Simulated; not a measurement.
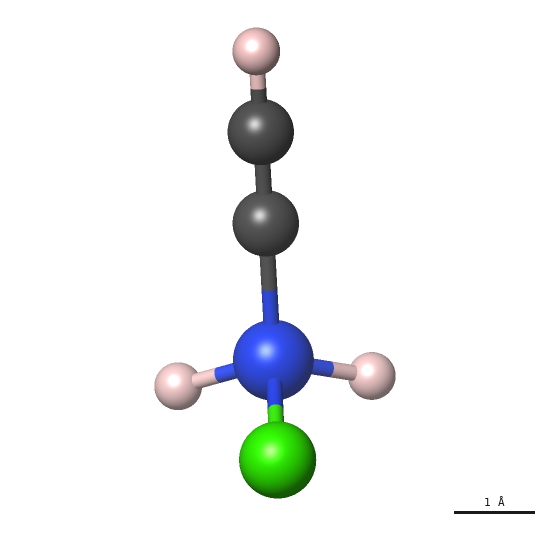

The picture comes from a calculation with the program.

Ball-and-stick drawing of a structure. Colours: chlorine green, carbon dark grey, silicon blue, hydrogen pink.

Identify the structure.

The molecule is C₂H₃ClSi. The point group is Cs. Coordination: 2 C linear; 1 Si tetrahedral.

A run of the PBE0-D4/def2-TZVP calculation behind this (7 atoms in its input) needed 20 s of wall time on 2 threads of Arm Neoverse V2. The host was shared, and the program was a development build.
